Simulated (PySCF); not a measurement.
## What a change does: single-point calculation on BSiH$_{2}$ClO

System: BSiH$_{2}$ClO.
Method of run A: RHF-CCSD(T), frozen core/def2-TZVPP, density fitting (PySCF 2.14.0).

The geometry comes from this level: PBE0-D4/def2-TZVP. Text and figures count atoms from 1; the logs count them from 0 in places.

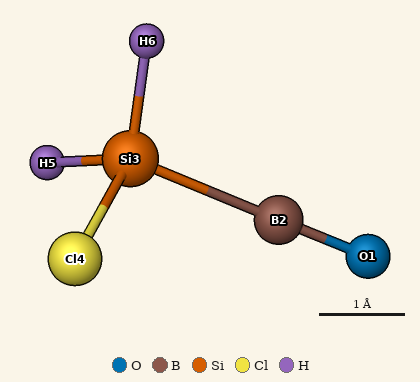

The input geometry (ball-and-stick view, seen at a tilt; atoms are numbered from 1 in the order of the input).

### Input file, run A
```python
import json, numpy as np
from pyscf import gto, scf, dft, mp, cc
EV, BOHR = 27.211386245988, 0.529177210903
mol = gto.M(atom="""
O 0.992197 -2.205215 0.911858
B 0.566276 -1.168570 0.481921
Si -0.127622 0.559837 -0.227263
Cl -1.973742 0.218322 -1.039604
H 0.789251 1.060420 -1.274142
H -0.246618 1.529682 0.882897
""", basis="def2-tzvpp", charge=0, spin=0, max_memory=4335, verbose=0)
def mean_field(mol, dm=None):
    mf = scf.RHF(mol).density_fit()
    mf.conv_tol = 1e-9
    mf.kernel(dm0=dm)
    if not mf.converged: mf = mf.newton().run(mf.mo_coeff, mf.mo_occ)
    assert mf.converged
    return mf
def d4(mol):
    return 0.0, np.zeros((6, 3))
def energy_and_gradient(mol, dm=None):
    mf = mean_field(mol, dm); e, g = d4(mol)
    return mf, (mf.e_tot + e) * EV, (mf.nuc_grad_method().kernel()[:6] + g) * EV / BOHR
out = {}
mf = mean_field(mol); frozen = 12
print(f"Hartree-Fock energy {mf.e_tot * EV:.6f} eV")
m2 = mp.MP2(mf, frozen=frozen or None).run()
out.update(reference=mf.e_tot * EV, same_spin=m2.e_corr_ss * EV, opposite_spin=m2.e_corr_os * EV, energy=m2.e_tot * EV, converged=True, frozen=frozen)
print(f"MP2 correlation {m2.e_corr * EV:.6f} eV")
c = cc.CCSD(mf, frozen=frozen or None); c.conv_tol = 1e-7; c.max_cycle = 80; eris = c.ao2mo(); c.kernel(eris=eris); t = c.ccsd_t(eris=eris)
t1 = c.t1 if isinstance(c.t1, tuple) else (c.t1, c.t1); t2 = c.t2 if isinstance(c.t2, tuple) else (c.t2,)
T1 = np.sqrt(sum((a**2).sum() for a in t1) / 2 / (mol.nelectron - 2 * frozen))
print(f"CCSD correlation {c.e_corr * EV:.6f} eV, (T) {t * EV:.6f} eV, T1 diagnostic {T1:.4f}")
out.update(ccsd=c.e_corr * EV, triples=t * EV, t1=T1, largest_double=max(abs(a).max() for a in t2 if a.size), energy=(c.e_tot + t) * EV, converged=bool(c.converged))
out['triplet_stable'] = bool(mf.stability(internal=False, external=True, return_status=True)[3])
out['s2'] = mf.spin_square()[0]; out['nelec'] = mol.nelec
print(f"Total energy {out['energy']:.6f} eV, <S^2> {out['s2']:.4f}")
json.dump(out, open("out.json", "w"), default=float)
```

Command:
```bash
OMP_NUM_THREADS=2 python run.py
```

Hardware: 2 threads of Oxide Virtual Turin-like, 27 GiB of memory available, shared host.

### Output (run A)
```
Hartree-Fock energy -23110.793217 eV
MP2 correlation -17.054064 eV
CCSD correlation -17.974194 eV, (T) -0.790985 eV, T1 diagnostic 0.0160
Total energy -23129.558396 eV, <S^2> 0.0000
```

The input of run B differs as follows (lines with − go, lines with + come):
```diff
-O 0.992197 -2.205215 0.911858
-B 0.566276 -1.168570 0.481921
-Si -0.127622 0.559837 -0.227263
-Cl -1.973742 0.218322 -1.039604
-H 0.789251 1.060420 -1.274142
-H -0.246618 1.529682 0.882897
+O 0.812199 -2.292644 0.918982
+B 0.470988 -1.218452 0.505835
+Si -0.078813 0.572275 -0.174595
+Cl -1.941568 0.392884 -1.001725
+H 0.881351 1.017180 -1.207631
+H -0.126978 1.528965 0.952134
```

Predict how the results change.

The energy is the same within 0.01 kcal/mol.

### Output (run B)
```
Hartree-Fock energy -23110.793203 eV
MP2 correlation -17.054163 eV
CCSD correlation -17.974266 eV, (T) -0.791025 eV, T1 diagnostic 0.0160
Total energy -23129.558494 eV, <S^2> 0.0000
```

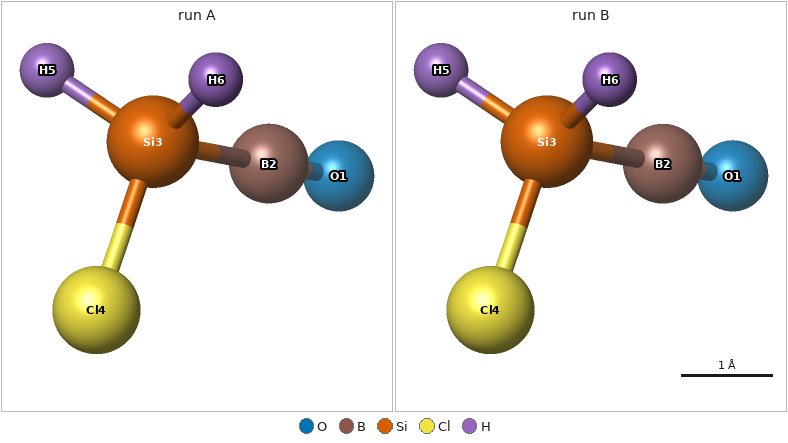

The two input geometries at one scale (ball-and-stick view, seen at a tilt). The atoms keep their places after the best rigid fit (all moves are under 0.005 Å).

### The two runs side by side

```tsv
quantity	run A	run B
outcome	converged	converged
total energy (hartree)	−849.995593	−849.995597
wall time (shared host)	3.2 min	3.4 min
```
